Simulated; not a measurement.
# H7OPSi2: shift of H6 from Si3 to P2, part 3 of 4

How high is the barrier for the shift of H6 from Si3 to P2? Relax the two ends, then run a nudged elastic band between them. SMILES of the start: OP([SiH3])[SiH3].

UKS LDA/cc-pVDZ. Earlier steps stand in the parts before.

### Step 5. The band, image by image

The 5 inner images lie between the fixed ends 0 and 6. Energy is taken from image 0, and the path length is the program's own coordinate along the band.

```
image  path (Å)  energy (eV)  H6–Si3 (Å)  H6–P2 (Å)  band force (eV/Å)
    0     0.000       0.0000        1.51       3.10                  -
    1     1.089       0.0947        1.51       2.93              0.029
    2     2.178       0.6446        1.51       2.41              0.020
   3*     3.267       2.2486        1.86       1.61              0.022
    4     4.129       1.3938        2.56       1.44              0.036
    5     4.991       1.0427        2.97       1.45              0.022
    6     5.853       0.9984        3.08       1.45                  -
```

The star marks the climbing image.

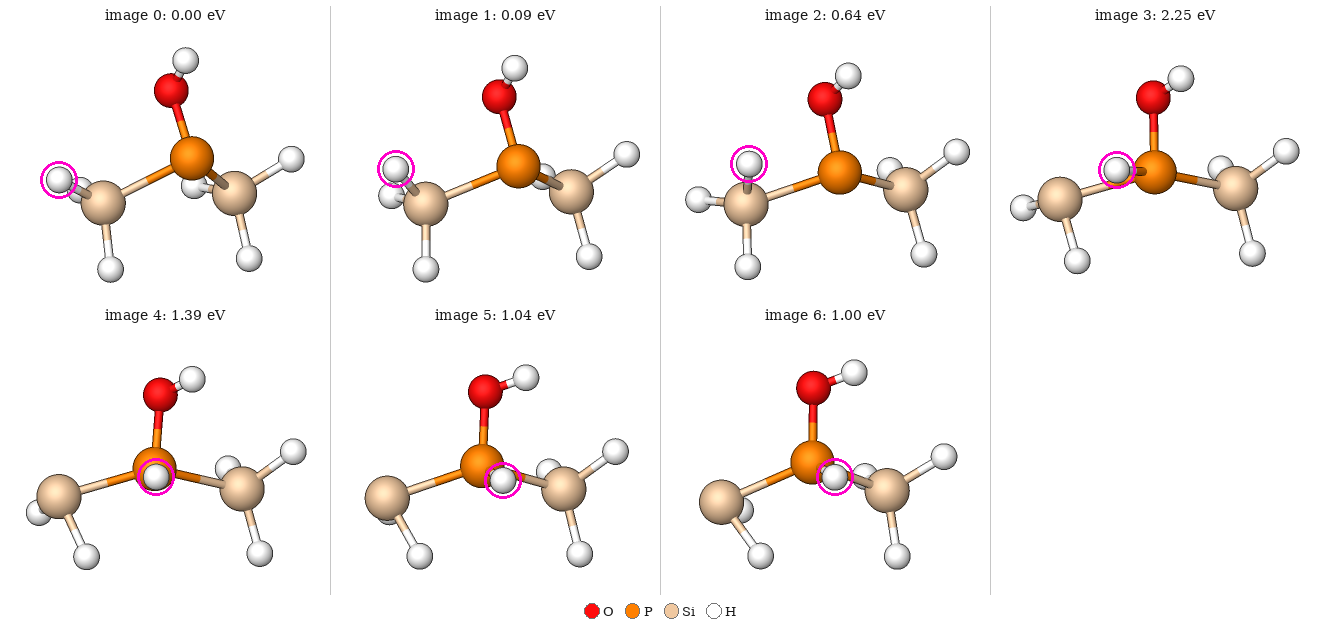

Snapshots along the band, viewed from a chosen angle. Ringed: H6. Sticks join atoms closer than a bonding distance in each image.

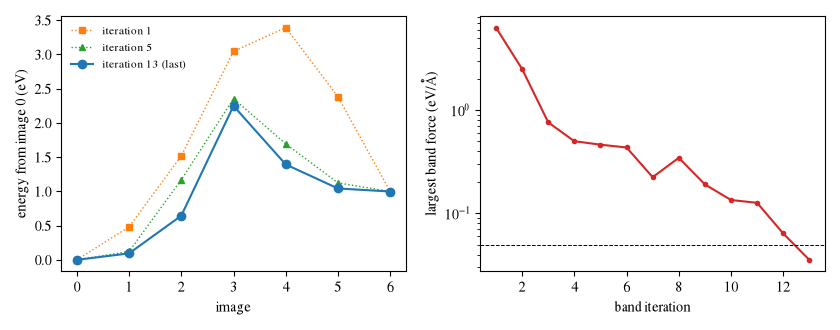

Left: energy of each image for early iterations and the last one (lines only join the points; early values far above the last band run off the scale). Right: the largest band force by iteration, with the threshold dashed.

The top of the band by iteration:

```
iteration  highest image above image 0 (eV)  largest band force (eV/Å)
        1                            3.3928                      6.344
        2                            2.4755                      2.514
        3                            2.4021                      0.765
        4                            2.3370                      0.502
        5                            2.3549                      0.465
        6                            2.3297                      0.436
        7                            2.2872                      0.225
        8                            2.2642                      0.347
        9                            2.2555                      0.191
       10                            2.2504                      0.135
       11                            2.2493                      0.127
       12                            2.2489                      0.064
       13                            2.2486                      0.036
```

Positions of all images (Å):

```xyz
11
image=0 dE=0.0000
O    -0.467    1.903   -0.241
P     0.842    0.785   -0.340
Si    0.462   -0.173    1.676
Si   -0.280   -0.788   -1.523
H    -0.106    2.767   -0.530
H     0.912    0.783    2.757
H     1.270   -1.448    1.771
H    -1.006   -0.482    1.864
H    -1.623   -1.101   -0.901
H    -0.493   -0.256   -2.921
H     0.556   -2.047   -1.591
11
image=1 dE=0.0947
O    -0.510    1.737   -0.196
P     0.750    0.559   -0.271
Si    0.488   -0.161    1.854
Si   -0.348   -0.807   -1.697
H    -0.113    2.579   -0.501
H     0.974    1.055    2.608
H     1.424   -1.313    2.142
H    -0.909   -0.503    2.322
H    -1.807   -1.034   -1.378
H    -0.255   -0.043   -2.999
H     0.371   -2.126   -1.864
11
image=2 dE=0.6446
O    -0.556    1.665   -0.104
P     0.531    0.330   -0.111
Si    0.385   -0.178    2.054
Si   -0.377   -0.785   -1.808
H    -0.083    2.389   -0.566
H     1.098    1.154    2.086
H     1.429   -1.222    2.327
H    -0.868   -0.492    2.865
H    -1.871   -0.976   -1.801
H     0.008    0.145   -2.943
H     0.370   -2.087   -1.978
11
image=3 dE=2.2486
O    -0.586    1.697   -0.074
P     0.340    0.301    0.195
Si    0.236   -0.065    2.385
Si   -0.280   -0.707   -1.786
H    -0.058    2.321   -0.618
H     1.316    0.968    1.281
H     1.332   -1.120    2.310
H    -1.012   -0.747    2.966
H    -1.779   -0.895   -1.802
H     0.131    0.223   -2.905
H     0.426   -2.033   -1.931
11
image=4 dE=1.3938
O    -0.621    1.760   -0.018
P     0.208    0.356    0.394
Si    0.109   -0.019    2.608
Si   -0.187   -0.660   -1.682
H    -0.091    2.288   -0.655
H     1.551    0.803    0.663
H     1.206   -1.077    2.293
H    -1.104   -0.929    2.817
H    -1.689   -0.839   -1.719
H     0.203    0.260   -2.822
H     0.481   -2.001   -1.860
11
image=5 dE=1.0427
O    -0.488    1.922    0.122
P     0.273    0.467    0.459
Si    0.025   -0.093    2.630
Si   -0.193   -0.636   -1.492
H    -0.244    2.238   -0.776
H     1.689    0.722    0.313
H     1.109   -1.124    2.196
H    -1.172   -1.021    2.335
H    -1.679   -0.879   -1.509
H     0.170    0.275   -2.650
H     0.574   -1.929   -1.606
11
image=6 dE=0.9984
O    -0.387    2.069    0.182
P     0.350    0.596    0.466
Si   -0.057   -0.248    2.518
Si   -0.204   -0.656   -1.340
H    -0.235    2.373   -0.740
H     1.766    0.830    0.282
H     1.052   -1.186    1.935
H    -1.188   -1.067    1.840
H    -1.675   -0.935   -1.174
H     0.036    0.089   -2.639
H     0.609   -1.923   -1.308
```

### Step 6. Vibrations at the top

The geometry is the highest inner image of the first converged band.

File input.yaml:

```yaml
crystal:
  periodic: [false, false, false]
  atoms:
    - { symbol: O, position_ang: [-0.586186, 1.697091, -0.074129] }
    - { symbol: P, position_ang: [0.33976, 0.300787, 0.194857] }
    - { symbol: Si, position_ang: [0.236382, -0.064988, 2.384566] }
    - { symbol: Si, position_ang: [-0.280044, -0.707334, -1.785577] }
    - { symbol: H, position_ang: [-0.058433, 2.321434, -0.617629] }
    - { symbol: H, position_ang: [1.315911, 0.968093, 1.28087] }
    - { symbol: H, position_ang: [1.332457, -1.120014, 2.309773] }
    - { symbol: H, position_ang: [-1.012241, -0.746677, 2.966081] }
    - { symbol: H, position_ang: [-1.779131, -0.895311, -1.802235] }
    - { symbol: H, position_ang: [0.131344, 0.223166, -2.904502] }
    - { symbol: H, position_ang: [0.42578, -2.033346, -1.931474] }
magnetization:
  spin_polarized: true
basis:
  gaussian: { orbitals: cc-pVDZ }
hamiltonian:
  xc: lda
phonons: {}
```

The run is started by

```
$ dft run input.yaml --threads 2 --pin off --max-ram 3072MiB --backend cpu --events-out ev --progress --plain --runs-dir out
```

Standard output, cut to the lines that bear on the results:

```text
Warning: RAYON_NUM_THREADS=2 ignored (pool sized by the plan → 2); use --threads N
[...]
Functional definition: SPW92
[...]
1279 factors; their error is unknown
[...]
mean field -27088.64116403 eV, -995.4892014375 hartree, gradient 1.1e-5 eV, S^2 0.000000; 0 other end points of the search recorded, 0 dependent functions left out
[...]
reference -27088.64120431 eV, -995.4892029179 hartree; 29, 29 occupied and 74, 74 virtual orbitals, 1279 factors
[...]
1279 factors; their error is unknown
[...]
WARN: phonons: modes at or below zero, which the zero-point energy, F, S and C_V leave out: 1, the lowest at -824.29 cm⁻¹. A minimum has none, and a first-order saddle one
[...]
Atom 8 at    -1.779131    -0.895311    -1.802235 Å, force     0.000406     0.001646     0.001903 eV/Å
Atom 9 at     0.131344     0.223166    -2.904502 Å, force    -0.001083    -0.005160     0.005293 eV/Å
Atom 10 at     0.425780    -2.033346    -1.931474 Å, force    -0.002308    -0.002514    -0.000802 eV/Å
Dipole moment:     0.141527     0.109761    -0.429360 e Å
Vibrations: -824.29 87.21 112.11 145.62 186.46 262.73 312.00 323.14 450.73 471.43 530.58 545.21 597.91 764.74 787.81 831.58 864.15 871.88 984.93 1041.20 1590.73 1991.44 2087.56 2116.80 2147.34 2160.91 3648.14 cm⁻¹, zero-point energy 1.606485 eV
```

Run time: 55 s. Hardware: 2 threads of Intel Xeon Platinum 8488C (Sapphire Rapids), shared host; peak memory 0.19 GiB.

Of 27 modes, 1 is imaginary by more than 30 cm⁻¹ (824i cm⁻¹).

### Step 7. Another band, settings changed

crystal.atoms is end A as relaxed above, and neb.final_atoms is end B, turned to lie on A. With 5 inner images the band has 7 in all. The start path is listed, through a guess of the saddle.

File input.yaml:

```yaml
crystal:
  periodic: [false, false, false]
  atoms:
    - { symbol: O, position_ang: [-0.467298, 1.902777, -0.241343] }
    - { symbol: P, position_ang: [0.84152, 0.785497, -0.339636] }
    - { symbol: Si, position_ang: [0.461759, -0.173018, 1.675833] }
    - { symbol: Si, position_ang: [-0.27961, -0.787782, -1.522792] }
    - { symbol: H, position_ang: [-0.106365, 2.767057, -0.530025] }
    - { symbol: H, position_ang: [0.911956, 0.78295, 2.756581] }
    - { symbol: H, position_ang: [1.270429, -1.447942, 1.77101] }
    - { symbol: H, position_ang: [-1.00647, -0.482144, 1.864341] }
    - { symbol: H, position_ang: [-1.622641, -1.100985, -0.900993] }
    - { symbol: H, position_ang: [-0.49326, -0.256301, -2.92144] }
    - { symbol: H, position_ang: [0.555579, -2.047208, -1.590937] }
magnetization:
  spin_polarized: true
basis:
  gaussian: { orbitals: cc-pVDZ }
hamiltonian:
  xc: lda
neb:
  order_check: false
  images: 5
  f_tol: 0.05
  max_iterations: 6
  final_atoms:
    - { symbol: O, position_ang: [-0.38713165, 2.06924847, 0.1816829] }
    - { symbol: P, position_ang: [0.35030363, 0.59576691, 0.46596038] }
    - { symbol: Si, position_ang: [-0.05728067, -0.2478174, 2.51847737] }
    - { symbol: Si, position_ang: [-0.20436743, -0.65555728, -1.33987343] }
    - { symbol: H, position_ang: [-0.23495273, 2.37286165, -0.74035287] }
    - { symbol: H, position_ang: [1.76615777, 0.83033542, 0.28194577] }
    - { symbol: H, position_ang: [1.05164738, -1.18588648, 1.93481171] }
    - { symbol: H, position_ang: [-1.18795616, -1.06737921, 1.83981237] }
    - { symbol: H, position_ang: [-1.67520217, -0.93528672, -1.17423788] }
    - { symbol: H, position_ang: [0.03555406, 0.08944305, -2.63932265] }
    - { symbol: H, position_ang: [0.60882697, -1.92282742, -1.30830466] }
  initial_path:
    images:
      - { positions_ang: [[-0.467298, 1.902777, -0.241343], [0.84152, 0.785497, -0.339636], [0.461759, -0.173018, 1.675833], [-0.27961, -0.787782, -1.522792], [-0.106365, 2.767057, -0.530025], [0.911956, 0.78295, 2.756581], [1.270429, -1.447942, 1.77101], [-1.00647, -0.482144, 1.864341], [-1.622641, -1.100985, -0.900993], [-0.49326, -0.256301, -2.92144], [0.555579, -2.047208, -1.590937]] }
      - { positions_ang: [[-0.44742903, 1.90733466, -0.15216952], [0.79255805, 0.79552127, -0.23756675], [0.37992529, -0.23056, 1.71784192], [-0.23498886, -0.75800964, -1.47356473], [-0.16035669, 2.73917476, -0.56728833], [1.03792276, 0.82814603, 2.34912786], [1.20967149, -1.49430405, 1.7858669], [-1.05606507, -0.54703902, 1.8727166], [-1.61719303, -1.07233542, -0.90580839], [-0.41168635, -0.21557165, -2.85547564], [0.57324043, -2.00945593, -1.51308092]] }
      - { positions_ang: [[-0.42756006, 1.91189232, -0.06299604], [0.7435961, 0.80554553, -0.1354975], [0.29809158, -0.288102, 1.75985083], [-0.19036772, -0.72823728, -1.42433746], [-0.21434838, 2.71129251, -0.60455166], [1.16388952, 0.87334205, 1.94167472], [1.14891399, -1.54066609, 1.80072381], [-1.10566014, -0.61193405, 1.8810922], [-1.61174505, -1.04368584, -0.91062377], [-0.3301127, -0.17484231, -2.78951128], [0.59090187, -1.97170385, -1.43522485]] }
      - { positions_ang: [[-0.40769109, 1.91644998, 0.02617744], [0.69463415, 0.8155698, -0.03342825], [0.21625787, -0.345644, 1.80185975], [-0.14574658, -0.69846492, -1.37511019], [-0.26834007, 2.68341027, -0.64181499], [1.28985629, 0.91853808, 1.53422158], [1.08815648, -1.58702814, 1.81558071], [-1.15525521, -0.67682907, 1.8894678], [-1.60629708, -1.01503626, -0.91543916], [-0.24853905, -0.13411296, -2.72354692], [0.6085633, -1.93395178, -1.35736877]] }
      - { positions_ang: [[-0.40083794, 1.96738281, 0.0780126], [0.57985731, 0.74230217, 0.13303462], [0.12507836, -0.31303514, 2.04073229], [-0.16528687, -0.68416237, -1.3633646], [-0.25721096, 2.57989407, -0.67466095], [1.44862345, 0.88913719, 1.11679631], [1.07598678, -1.45331425, 1.85532438], [-1.16615553, -0.80701245, 1.87291599], [-1.62926544, -0.98845308, -1.0017054], [-0.15384135, -0.05959429, -2.69547216], [0.60865119, -1.93024366, -1.34101407]] }
      - { positions_ang: [[-0.3939848, 2.01831564, 0.12984775], [0.46508047, 0.66903454, 0.2994975], [0.03389884, -0.28042627, 2.27960483], [-0.18482715, -0.66985982, -1.35161902], [-0.24608184, 2.47637786, -0.70750691], [1.60739061, 0.85973631, 0.69937104], [1.06381708, -1.31960036, 1.89506804], [-1.17705585, -0.93719583, 1.85636418], [-1.6522338, -0.9618699, -1.08797164], [-0.05914365, 0.01492438, -2.6673974], [0.60873908, -1.92653554, -1.32465936]] }
      - { positions_ang: [[-0.38713165, 2.06924847, 0.1816829], [0.35030363, 0.59576691, 0.46596038], [-0.05728067, -0.2478174, 2.51847737], [-0.20436743, -0.65555728, -1.33987343], [-0.23495273, 2.37286165, -0.74035287], [1.76615777, 0.83033542, 0.28194577], [1.05164738, -1.18588648, 1.93481171], [-1.18795616, -1.06737921, 1.83981237], [-1.67520217, -0.93528672, -1.17423788], [0.03555406, 0.08944305, -2.63932265], [0.60882697, -1.92282742, -1.30830466]] }
```

The run is started by

```
$ dft run input.yaml --threads 2 --pin off --max-ram 3072MiB --backend cpu --events-out ev --progress --plain --runs-dir out
```

Standard output:

```text
Warning: RAYON_NUM_THREADS=2 ignored (pool sized by the plan → 2); use --threads N
[... 4 set-up lines as earlier in the session ...]
1279 factors; their error is unknown
mean field evaluation 1: about -27086.1881 eV, gradient 3.4e1 eV
mean field evaluation 2: about -27057.7021 eV, gradient 8.9e1 eV
mean field evaluation 4: about -27090.7026 eV, gradient 5.5e0 eV
mean field evaluation 8: about -27090.9257 eV, gradient 1.1e-1 eV
mean field evaluation 16: about -27090.8898 eV, gradient 3.4e-5 eV
mean field -27090.88977137 eV, -995.5718362332 hartree, gradient 3.4e-5 eV, S^2 0.000000; 0 other end points of the search recorded, 0 dependent functions left out
[... 4 lines left out ...]
mean field -27089.89141353 eV, -995.5351472593 hartree, gradient 3.2e-5 eV, S^2 0.000000; 0 other end points of the search recorded, 0 dependent functions left out
[... 2 lines left out ...]
NEB end point (image 0): max|allowed force component| = 1.315e-2 eV/Å (the criterion of neb.relax_end_points is 1.000e-2)
NEB end point (image 6): max|allowed force component| = 1.205e-2 eV/Å (the criterion of neb.relax_end_points is 1.000e-2)
[... 1 line left out ...]
mean field -27090.40860795 eV, -995.5541538037 hartree, gradient 4.3e-5 eV, S^2 0.000000; 0 other end points of the search recorded, 0 dependent functions left out
[... 4 lines left out ...]
mean field -27089.37117357 eV, -995.5160287936 hartree, gradient 6.6e-6 eV, S^2 0.000000; 0 other end points of the search recorded, 0 dependent functions left out
[... 3 lines left out ...]
mean field -27087.84533685 eV, -995.4599553283 hartree, gradient 1.1e-5 eV, S^2 0.000000; 0 other end points of the search recorded, 0 dependent functions left out
[... 4 lines left out ...]
mean field -27087.49701199 eV, -995.4471546256 hartree, gradient 8.8e-6 eV, S^2 0.000000; 1 other end points of the search recorded, 0 dependent functions left out
[... 3 lines left out ...]
mean field -27088.50746163 eV, -995.4842879650 hartree, gradient 1.1e-5 eV, S^2 0.000000; 0 other end points of the search recorded, 0 dependent functions left out
[... from here on, the SCF cycles and remarks between the steps are left out, and one step in 2 is shown ...]
NEB iter   1: max|band force component| = 6.344e0 eV/Å  barrier→ = 3.3928 eV  barrier← = 2.3944 eV  Δτ_max = 0.1951 Å  (218 SCF iters)
NEB iter   2: max|band force component| = 2.514e0 eV/Å  barrier→ = 2.4755 eV  barrier← = 1.4772 eV  Δτ_max = 0.1991 Å  (155 SCF iters)
NEB iter   4: max|band force component| = 5.020e-1 eV/Å  barrier→ = 2.3371 eV  barrier← = 1.3387 eV  CI = image 3  Δτ_max = 0.1991 Å  (149 SCF iters)
NEB iter   6: max|band force component| = 4.364e-1 eV/Å  barrier→ = 2.3297 eV  barrier← = 1.3314 eV  CI = image 3  Δτ_max = 0.1994 Å  (139 SCF iters)
[...]
this run last wrote the band of iteration 6 to <dir>
Error: NEB band did not converge after 6 iterations: max|band force component| = 4.36e-1 eV/Å (threshold 5.0e-2); raise `neb.max_iterations` in a new run, which can start from the last band evaluated (`neb.initial_path`, with `crystal.atoms` and `neb.final_atoms` set to its first and last images), add images, or start from endpoints closer to local minima. Where this run's directory can be resumed (`checkpoint.write`), a resume goes on for up to `neb.max_iterations` more; to start a new run from the last band, take its images' positions from the `neb_iteration` event of iteration 6 (`data.images[].positions_ang`), in the event stream of the run that computed that iteration (not this run's, if it was resumed behind it). With `checkpoint.write`, `steps/00-neb/state/checkpoint.json` in the run directory holds the last saved band, under `neb.evaluated.images[].positions_ang` (a band under a hybrid functional on support functions is neither saved nor resumed: `neb.initial_path` says where its path is): check the last entry of `neb.iterations` there, which is earlier than 6 if that iteration was not saved or its write failed. If the band's step has no `state` directory and holds `state.next`, a write was cut short, and the file is under `state.next` instead (behind a loss of power it can be under `state.prev`)
this run wrote the band of iteration 6 to <dir> as well, whether or not its events were kept: a new run's `neb.initial_path` can list its `images[].positions_ang`
a run's events are kept only if it was started with --events-out <file>, and are in that file
```

It took 37 s on 2 threads of Intel Xeon Platinum 8488C (Sapphire Rapids), shared host; peak memory 0.19 GiB.

### Step 8. The band, image by image

The run ended unconverged after 6 band iterations. The table shows its last band, which is no minimum-energy path. The 5 inner images lie between the fixed ends 0 and 6. Energy is taken from image 0, and the path length is the program's own coordinate along the band.

```
image  path (Å)  energy (eV)  H6–Si3 (Å)  H6–P2 (Å)  band force (eV/Å)
    0     0.000       0.0000        1.51       3.10                  -
    1     0.791       0.0956        1.51       2.87              0.071
    2     1.582       1.0474        1.53       2.21              0.255
   3*     2.372       2.3297        1.85       1.58              0.436
    4     3.024       1.6598        2.41       1.46              0.221
    5     3.676       1.0979        2.88       1.45              0.156
    6     4.328       0.9984        3.08       1.45                  -
```

The star marks the climbing image.

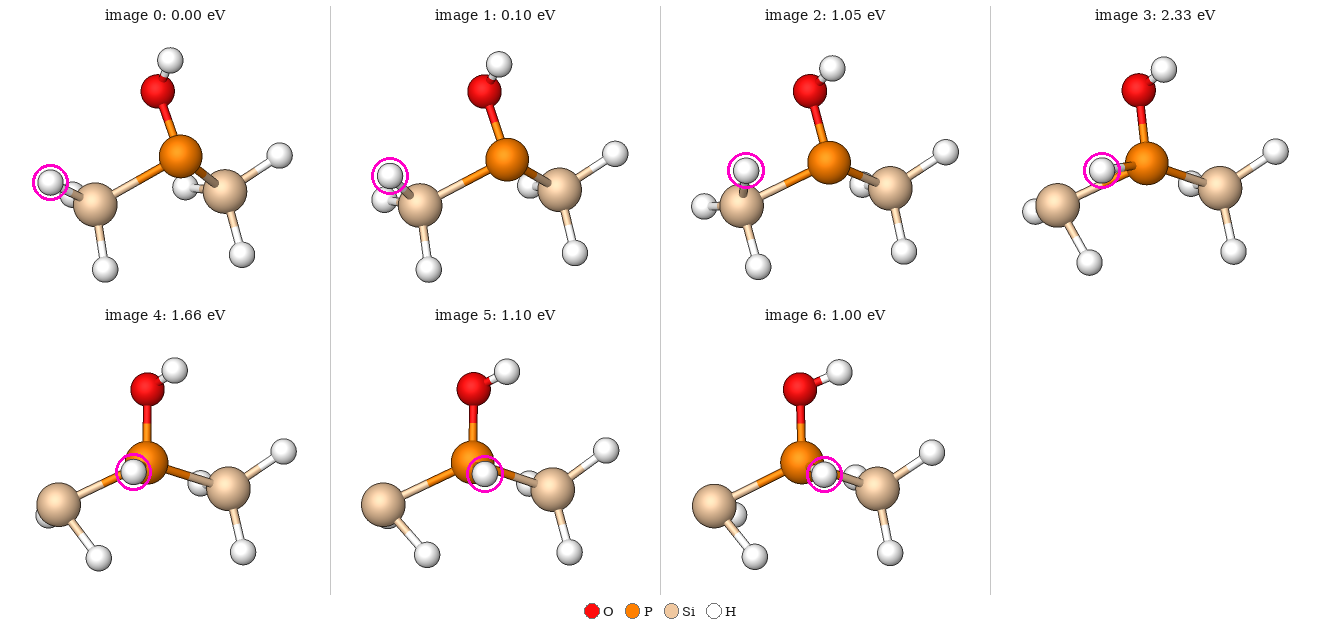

Snapshots along the band, viewed from a chosen angle. Ringed: H6. Sticks join atoms closer than a bonding distance in each image.

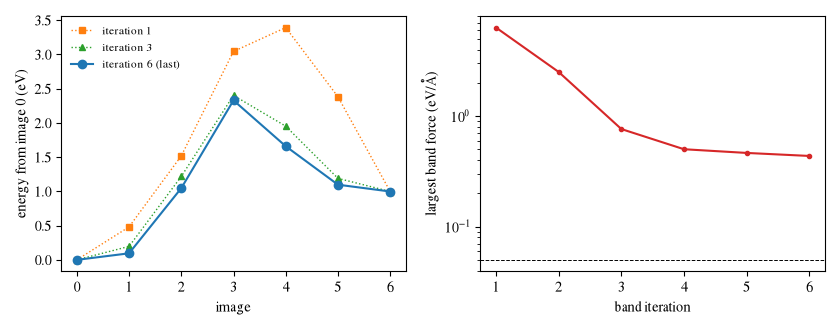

Left: energy of each image for early iterations and the last one (lines only join the points; early values far above the last band run off the scale). Right: the largest band force by iteration, with the threshold dashed.

(Part 3 of 4 ends here.)
